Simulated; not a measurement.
**Al2H2O (SMILES [O]1[AlH][AlH]1): density, localisation and related maps**

The calculation's input:

```
crystal:
  periodic: [false, false, false]
  atoms:
    - {symbol: O, position_ang: [-0.603168, 0.325419, 0.700551]}
    - {symbol: Al, position_ang: [-0.385029, -1.131173, -0.211909]}
    - {symbol: Al, position_ang: [0.742119, 0.938517, -0.202842]}
    - {symbol: H, position_ang: [-1.198260, -2.492596, -0.153522]}
    - {symbol: H, position_ang: [1.444349, 2.359823, -0.132288]}
basis:
  gaussian: {orbitals: def2-TZVPP}
hamiltonian: {xc: pbe0, dispersion: d4}
output: {orbitals: {seedname: orbitals}}
```

Run with:

```sh
dft run in.yaml --threads 2 --pin off --events-out ev --progress --plain --max-ram 4352MiB
```

Geometry: PBE0-D4/def2-TZVP.

Level of theory: RKS PBE0-D4/def2-TZVPP.

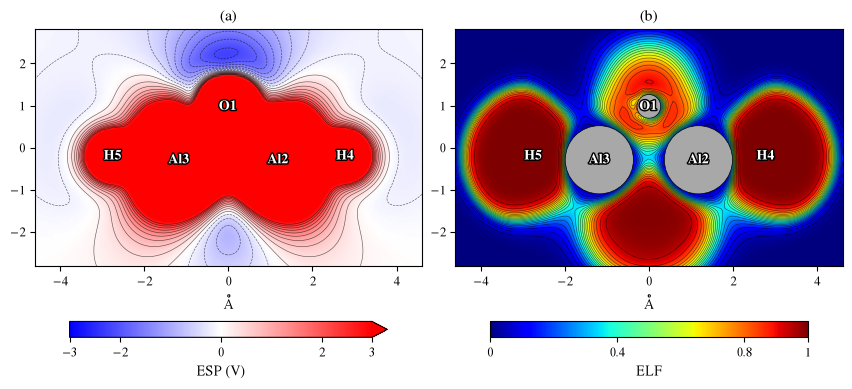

Figure 1. (a) electrostatic potential; (b) electron localisation function on the molecular plane. Grey discs cover the atomic cores in the ELF map.

> Interpret the plot.

The plane passes through O, Al and H nuclei.
Al–O (1.73 Å): the ELF peaks at about 0.85 in the valence shell of O, 0.6 Å from its nucleus, and is about 0.45 at the midpoint.
Al–Al (2.36 Å): the ELF is about 0.35 at the midpoint.
Al–H (1.59 Å): the ELF climbs to about 1 towards the hydrogen.
The ELF also peaks beside O1, away from the bonds: lone-pair regions.
In this plane, outside the dense part of the molecule, the potential is most negative (−2.2 V) near O1.

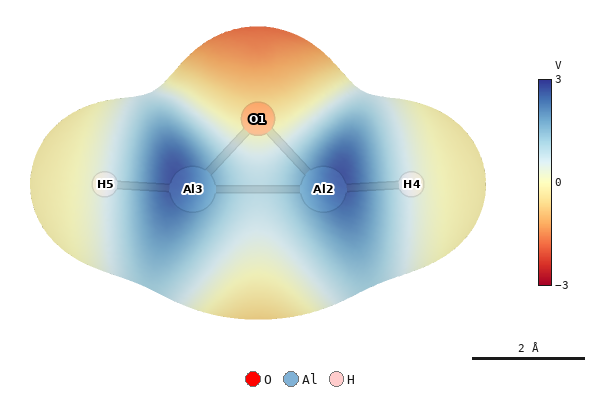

Figure 2. The electrostatic potential painted on the density surface at 0.002 e/bohr³, seen across its widest extent; the colour scale runs from red (negative) to blue (positive).

> Where is the surface potential most negative and most positive?

The most negative region (about −1.7 V) lies over O1, the most positive (about +2.7 V) over Al2 and Al3. O1 is a likely acceptor of a hydrogen bond.

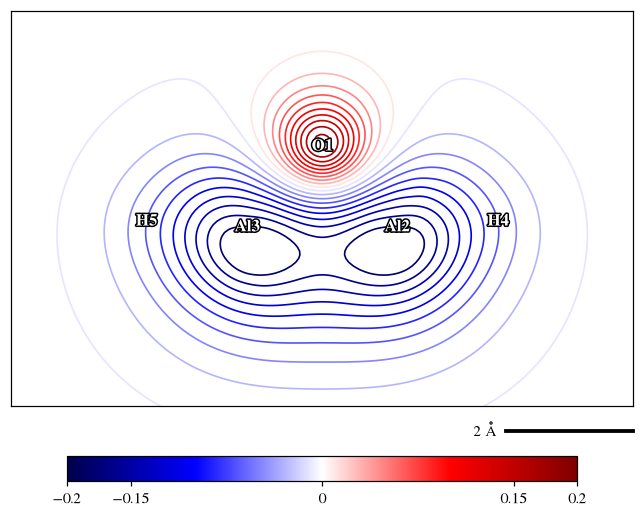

Figure 3. One frontier orbital on a plane 0.8 Å above the molecular plane (values in Å⁻³ᐟ²; the overall sign is arbitrary).

> Which orbital is it: HOMO or LUMO?

The LUMO, at −1.74 eV. By Hirshfeld shares it lies mainly on Al2 (about 40 %), Al3 (about 40 %) and O1 (about 10 %); it changes sign across the molecular plane (π type); π-bonding across Al2–Al3.

The PBE0-D4/def2-TZVPP run behind this (5 atoms in its input) took 0.75 s of wall time on 2 threads of Intel Xeon 6975P-C. The host was shared, and the program was a development build.
